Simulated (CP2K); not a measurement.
**IPEA1-xTB run of ClH6Si3 (SMILES [SiH3][Si]([SiH3])Cl)**

What is the vertical electron affinity of ClH6Si3 at IPEA1-xTB? 

The calculation is run with CP2K 2026.2.

## Step 1: Starting point

ClH6Si3: 10 atoms, total charge 0, spin state doublet. As SMILES, `[SiH3][Si]([SiH3])Cl`. The shape comes from GFN2-xTB, which is rough for such elements, and wasn't checked as a minimum.

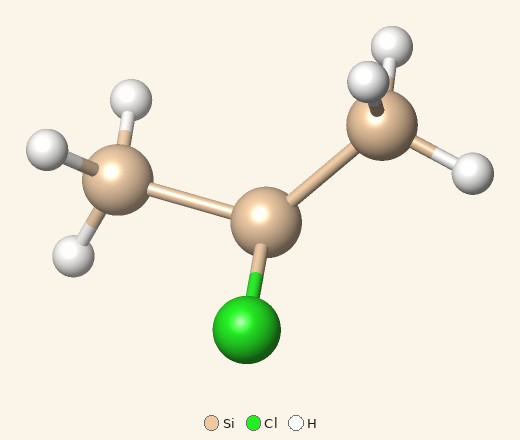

The structure, seen from a chosen angle (silicon light orange, chlorine green, hydrogen white).

## Step 2: Energy and forces at IPEA1-xTB

molecule.xyz reads:

```xyz
10

Si    -0.824570     1.547740    -1.136120
Si    -0.679410    -0.495650    -0.056460
Si     0.974470    -1.210320     1.398560
Cl    -0.841790    -1.962660    -1.538080
H     -2.152060     1.744230    -1.729610
H     -0.638510     2.574190    -0.104760
H      0.134550     1.862730    -2.205700
H      0.562910    -2.419310     2.121770
H      2.312890    -1.504020     0.868010
H      1.151530    -0.136910     2.382390
```

molecule.inp reads:

```
&GLOBAL
    PROJECT molecule
    RUN_TYPE ENERGY_FORCE
    PRINT_LEVEL MEDIUM
&END GLOBAL

&FORCE_EVAL
    METHOD Quickstep
    &DFT
        MULTIPLICITY 2
        SPIN_POLARIZED T
        ! Quickstep
        &QS
            METHOD XTB
            EPS_DEFAULT 1.0E-10
            &XTB
                GFN_TYPE TBLITE
                &TBLITE
                    METHOD IPEA1
                &END TBLITE
                CHECK_ATOMIC_CHARGES F
            &END XTB
        &END QS
        &POISSON
            PERIODIC NONE
            POISSON_SOLVER ANALYTIC
        &END POISSON
        ! SCF settings
        &SCF
            SCF_GUESS ATOMIC
            EPS_SCF 1.0E-07
            MAX_SCF 150
            ADDED_MOS 2
            &DIAGONALIZATION
                ALGORITHM STANDARD
            &END DIAGONALIZATION
            &MIXING
                METHOD DIRECT_P_MIXING
                ALPHA 0.4
            &END MIXING
            &SMEAR ON
                METHOD FERMI_DIRAC
                ELECTRONIC_TEMPERATURE [K] 300
            &END SMEAR
        &END SCF
        &PRINT
            &MOMENTS
                PERIODIC F
                REFERENCE COM
                MAX_MOMENT 1
            &END MOMENTS
            &MO ON
                ENERGIES T
                OCCUPATION_NUMBERS T
                NDIGITS 6
                &EACH
                    QS_SCF 0
                &END EACH
                ADD_LAST NUMERIC
            &END MO
            &HIRSHFELD OFF
            &END HIRSHFELD
        &END PRINT
    &END DFT
    ! structure
    &SUBSYS
        &CELL
            ABC 14.5 15 14.6
            PERIODIC NONE
        &END CELL
        &TOPOLOGY
            COORD_FILE_NAME molecule.xyz
            COORD_FILE_FORMAT XYZ
            &CENTER_COORDINATES
            &END CENTER_COORDINATES
        &END TOPOLOGY
    &END SUBSYS
    ! extra output
    &PRINT
        &FORCES ON
        &END FORCES
    &END PRINT
&END FORCE_EVAL
```

Run with:

```sh
$ OMP_NUM_THREADS=1 cp2k.psmp -i molecule.inp -o molecule.out
```

Output:

```text
CP2K| version string:                                       CP2K version 2026.2
 CP2K| Input file name                                              molecule.inp

 GLOBAL| Basis set file name                                           BASIS_SET
 GLOBAL| Potential file name                                           POTENTIAL
 GLOBAL| Coordinate file name                                       molecule.xyz
 GLOBAL| Method name                                                        CP2K
 GLOBAL| Project name                                                   molecule
 GLOBAL| Run type                                                   ENERGY_FORCE
 GLOBAL| FFT library                                                       FFTW3
 GLOBAL| Diagonalization library                                       ScaLAPACK
 GLOBAL| Global print level                                               MEDIUM
 GLOBAL| Total number of message passing processes                             1
 GLOBAL| Number of threads for this process                                    1
 GLOBAL| CPU model name                                                  UNKNOWN

[... 48 lines left out ...]
 xTB| tblite SCC mixer min weight:                                     1.000E+00
[... 1 line left out ...]
 xTB| tblite SCC mixer weight factor:                                  1.000E-02
[... 144 lines left out ...]
  *** SCF run converged in    14 steps ***
[... 2 lines left out ...]
  Repulsive potential energy:                                   0.09666094982191
[... 1 line left out ...]
  Self-consistent dispersion energy:                            0.00000000000000
[... 2 lines left out ...]
  Electronic entropic energy:                                  -0.00001335018041
[... 2 lines left out ...]
  Total energy:                                               -13.45644762743482
[... 12 lines left out ...]
 TB_DIPOLE| Dipole type                                             non-periodic
[... 1 line left out ...]
 TB_DIPOLE| Moment [a.u.]          -0.09931091       0.13198251       0.21816902
[... 1 line left out ...]
 TB_DIPOLE| Derivative [a.u.]       0.00000000       0.00000000       0.00000000
[... 65 lines left out ...]
 -------------------------------------------------------------------------------
```

Run time: 0.24 s. Hardware: 1 thread of Arm Neoverse V2, shared host.

## Step 3: The singlet anion at the same level

molecule.xyz is that of step 2.

Changes to molecule.inp since step 2:

```diff
@@ -7,7 +7,5 @@
 &FORCE_EVAL
-    METHOD Quickstep
+    METHOD QS
     &DFT
-        MULTIPLICITY 2
-        SPIN_POLARIZED T
-        ! Quickstep
+        CHARGE -1
         &QS
@@ -27,3 +25,2 @@
         &END POISSON
-        ! SCF settings
         &SCF
@@ -32,3 +29,3 @@
             MAX_SCF 150
-            ADDED_MOS 2
+            ADDED_MOS 8
             &DIAGONALIZATION
@@ -64,3 +61,2 @@
     &END DFT
-    ! structure
     &SUBSYS
@@ -77,3 +73,2 @@
     &END SUBSYS
-    ! extra output
     &PRINT
```

Run with:

```sh
$ OMP_NUM_THREADS=1 cp2k.psmp molecule.inp > molecule.out
```

Output:

```text
CP2K| version string:                                       CP2K version 2026.2
 CP2K| Input file name                                              molecule.inp

 GLOBAL| Basis set file name                                           BASIS_SET
 GLOBAL| Potential file name                                           POTENTIAL
 GLOBAL| Coordinate file name                                       molecule.xyz
 GLOBAL| Method name                                                        CP2K
 GLOBAL| Project name                                                   molecule
 GLOBAL| Run type                                                   ENERGY_FORCE
 GLOBAL| FFT library                                                       FFTW3
 GLOBAL| Diagonalization library                                       ScaLAPACK
 GLOBAL| Global print level                                               MEDIUM
 GLOBAL| Total number of message passing processes                             1
 GLOBAL| Number of threads for this process                                    1
 GLOBAL| CPU model name                                                  UNKNOWN

[... 48 lines left out ...]
 xTB| tblite SCC mixer min weight:                                     1.000E+00
[... 1 line left out ...]
 xTB| tblite SCC mixer weight factor:                                  1.000E-02
[... 132 lines left out ...]
  *** SCF run converged in    10 steps ***
[... 2 lines left out ...]
  Repulsive potential energy:                                   0.09666094982191
[... 1 line left out ...]
  Self-consistent dispersion energy:                            0.00000000000000
[... 2 lines left out ...]
  Electronic entropic energy:                                  -0.00000000000000
[... 2 lines left out ...]
  Total energy:                                               -13.73871927336359
[... 12 lines left out ...]
 TB_DIPOLE| Dipole type                                             non-periodic
[... 1 line left out ...]
 TB_DIPOLE| Moment [a.u.]          -0.13699361      -0.37601863      -0.30701771
[... 1 line left out ...]
 TB_DIPOLE| Derivative [a.u.]       0.00000000       0.00000000       0.00000000
[... 55 lines left out ...]
 -------------------------------------------------------------------------------
```

It took 0.22 s on 1 thread of Arm Neoverse V2, shared host.

## Step 4: Results

At IPEA1-xTB:

| quantity | value |
| --- | --- |
| doublet ClH6Si3: total energy | -13.45645 Eh |
| doublet ClH6Si3: dipole moment (from atomic charges alone) | 0.70 D |
| doublet ClH6Si3: HOMO energy (highest over α and β) | -9.69 eV |
| doublet ClH6Si3: LUMO energy (lowest over α and β) | -9.33 eV |
| doublet ClH6Si3: largest force on an atom | 1.735 eV/Å |
| singlet anion: total energy | -13.73872 Eh |
| singlet anion: HOMO energy | -6.18 eV |
| singlet anion: LUMO energy | -4.28 eV |
| singlet anion: HOMO–LUMO gap | 1.90 eV |
| singlet anion: largest force on an atom | 1.358 eV/Å |
| vertical electron affinity (to the singlet anion) | 7.681 eV |

What this shows: At fixed nuclei the extra electron is bound by 7.68 eV (741 kJ/mol). The largest force (doublet ClH6Si3) is 1.73 eV/Å: the shape isn't a stationary point for this species at this level. xTB total energies overstate such differences by several eV unless an empirical shift is taken off; none is applied here. Mulliken charges (doublet ClH6Si3) run from -0.11 on Cl4 to +0.16 on Si2. Mulliken charges (singlet anion) run from -0.30 on Si2 to -0.06 on Si3.
